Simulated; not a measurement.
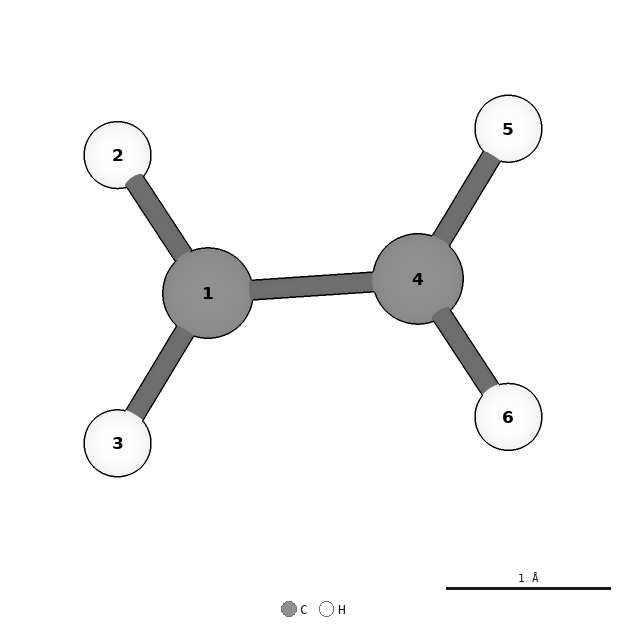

The view is orthographic, and the bar gives the scale. The computed structure is the end point of a PBE0-D4/def2-TZVP optimisation.

Give an XYZ file in the frame of the picture: x to the right, y up, z towards the viewer, origin at the mean of the atomic positions.

```xyz
6
C2H4
C   -0.64  -0.04  -0.14
H   -1.20   0.80  -0.53
H   -1.20  -0.96   0.00
C    0.64   0.04   0.14
H    1.20   0.96   0.00
H    1.20  -0.80   0.53
```

The PBE0-D4/def2-TZVP relaxation behind this (6 atoms in its input) took 1.4 s of wall time on 4 threads (processor not recorded). The program was a development build.
